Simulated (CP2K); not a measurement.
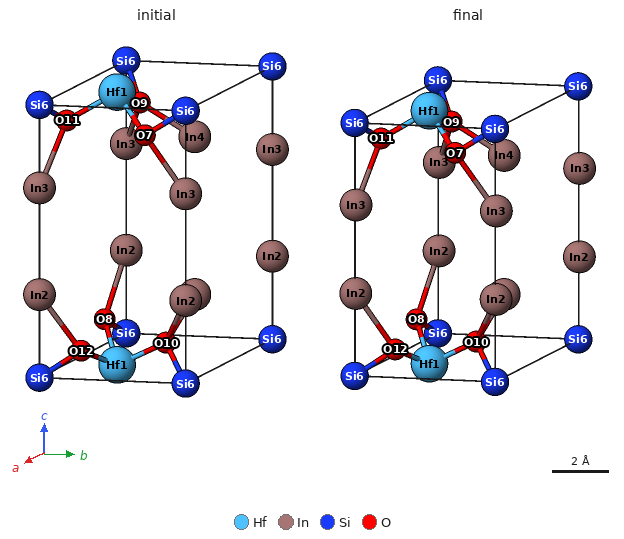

The structure of crystalline HfIn₄SiO₆ (a generated structure, set up in P312) before (left) and after (right) a relaxation, at one scale.

A ball-and-stick model of the cell of the calculation, seen from a free direction.

The run lets cell and atoms move.

Computed with Kohn-Sham DFT of a periodic cell, LDA, GTH-PADE with UZH-DZVP basis (CP2K 2026.2).

Input file:
```
&GLOBAL
  PROJECT hfin4sio6_vcrelax
  RUN_TYPE CELL_OPT
  PRINT_LEVEL LOW
&END GLOBAL
&FORCE_EVAL
  METHOD QS
  STRESS_TENSOR ANALYTICAL
  &DFT
    BASIS_SET_FILE_NAME BASIS_MOLOPT_UZH
    POTENTIAL_FILE_NAME GTH_POTENTIALS
    &MGRID
      CUTOFF 600
      REL_CUTOFF 60
      NGRIDS 5
    &END MGRID
    &QS
      METHOD GPW
      EPS_DEFAULT 1.0E-9
      EXTRAPOLATION USE_PREV_P
    &END QS
    &KPOINTS
      SCHEME MONKHORST-PACK 5 5 2
      GAMMA_CENTERED T
    &END KPOINTS
    &SCF
      SCF_GUESS ATOMIC
      EPS_SCF 1.0E-6
      MAX_SCF 100
      ADDED_MOS 33
      CHOLESKY OFF
      EPS_EIGVAL 1.0E-7
      &DIAGONALIZATION ON
        ALGORITHM STANDARD
      &END DIAGONALIZATION
      &MIXING ON
        METHOD BROYDEN_MIXING
        ALPHA 0.4
        BETA 1.5
        NBUFFER 8
      &END MIXING
      &SMEAR ON
        METHOD FERMI_DIRAC
        ELECTRONIC_TEMPERATURE 580.23
      &END SMEAR
    &END SCF
    &XC
      &XC_FUNCTIONAL
        &LDA_X
        &END LDA_X
        &LDA_C_PW
        &END LDA_C_PW
      &END XC_FUNCTIONAL
    &END XC
    &PRINT
      &KPOINTS ON
      &END KPOINTS
      &MULLIKEN ON
        &EACH
          CELL_OPT 0
        &END EACH
        ADD_LAST NUMERIC
      &END MULLIKEN
      &MO ON
        ENERGIES T
        OCCUPATION_NUMBERS T
        &EACH
          QS_SCF 0
          CELL_OPT 0
        &END EACH
        ADD_LAST NUMERIC
      &END MO
    &END PRINT
  &END DFT
  &SUBSYS
    &CELL
      ABC 5.2774300000 5.2774338452 10.5590500000
      ALPHA_BETA_GAMMA 90.0000000000 90.0000000000 120.0000385792
      PERIODIC XYZ
    &END CELL
    &COORD
      SCALED
      Hf  0.6666700000 0.3333300000 0.0000000000
      In  0.0000000000 0.0000000000 0.3044600000
      In  0.0000000000 0.0000000000 0.6955400000
      In  0.3333300000 0.6666700000 0.7891900000
      In  0.3333300000 0.6666700000 0.2108100000
      Si  0.0000000000 0.0000000000 0.0000000000
      O   0.9730000000 0.7049600000 0.8997200000
      O   0.2950400000 0.0270000000 0.1002800000
      O   0.2950400000 0.2680400000 0.8997200000
      O   0.7319600000 0.7049600000 0.1002800000
      O   0.7319600000 0.0270000000 0.8997200000
      O   0.9730000000 0.2680400000 0.1002800000
    &END COORD
    &KIND Hf
      BASIS_SET DZVP-MOLOPT-PBE-GTH-q12
      POTENTIAL GTH-PADE-q12
    &END KIND
    &KIND In
      BASIS_SET DZVP-MOLOPT-PBE-GTH-q13
      POTENTIAL GTH-PADE-q13
    &END KIND
    &KIND Si
      BASIS_SET DZVP-MOLOPT-PBE-GTH-q4
      POTENTIAL GTH-PADE-q4
    &END KIND
    &KIND O
      BASIS_SET DZVP-MOLOPT-PBE-GTH-q6
      POTENTIAL GTH-PADE-q6
    &END KIND
    &PRINT
      &ATOMIC_COORDINATES ON
      &END ATOMIC_COORDINATES
      &CELL ON
      &END CELL
    &END PRINT
  &END SUBSYS
  &PRINT
    &FORCES ON
    &END FORCES
    &STRESS_TENSOR ON
    &END STRESS_TENSOR
  &END PRINT
&END FORCE_EVAL
&MOTION
  &CELL_OPT
    OPTIMIZER BFGS
    MAX_ITER 40
    MAX_FORCE [eV*angstrom^-1] 0.05
    RMS_FORCE [eV*angstrom^-1] 0.05
    MAX_DR 1.0E-2
    RMS_DR 1.0E-2
    EXTERNAL_PRESSURE [bar] 0.0
    PRESSURE_TOLERANCE [bar] 300
    KEEP_SPACE_GROUP T
  &END CELL_OPT
  &PRINT
    &TRAJECTORY ON
    &END TRAJECTORY
    &CELL ON
    &END CELL
    &FORCES ON
    &END FORCES
    &STRESS ON
    &END STRESS
    &RESTART OFF
    &END RESTART
    &RESTART_HISTORY OFF
    &END RESTART_HISTORY
  &END PRINT
&END MOTION
```

Launched with:
```bash
OMP_NUM_THREADS=1 mpirun -n 6 cp2k.psmp -i hfin4sio6_vcrelax.inp -o hfin4sio6_vcrelax.out
```

Q: Summarise the run.

A: The largest moves relative to the cell, 0.20 Å, are those of In atoms. Largest moves by element: In 0.20 Å, O 0.07 Å, Si 0.01 Å. Hf stays in place. Cell: a 5.277 → 5.065 Å (−4.0 %), b 5.277 → 5.070 Å (−3.9 %), c 10.559 → 9.791 Å (−7.3 %), γ 120.0° → 119.7°. Volume −14.2 %. Near-neighbour distances that change, for instance: In–O 2.325 → 2.224 Å, In–O 2.325 → 2.245 Å, Hf–O 2.100 → 2.023 Å, In–O 2.621 → 2.563 Å. Among the angles between lasting bonds that change: Hf–O–In 116.9° → 119.3°, O–Hf–O 163.7° → 165.8°, O–In–O 97.0° → 94.9°. The space group (tolerance 0.01 Å) goes from P312 (No. 149) to C2 (No. 5). Over 37 geometry steps the energy falls by 48.6 meV per atom. Largest force component: 0.61 eV/Å at the start, 0.035 eV/Å at the end.

Limits of the set-up: layers or molecules are held without a dispersion correction, so their spacing is unreliable.

The LDA cell relaxation behind this (12 atoms in its input) took 14 min (wall time) on 6 MPI ranks of Intel Xeon 6975P-C (Granite Rapids). The host was shared with other jobs.
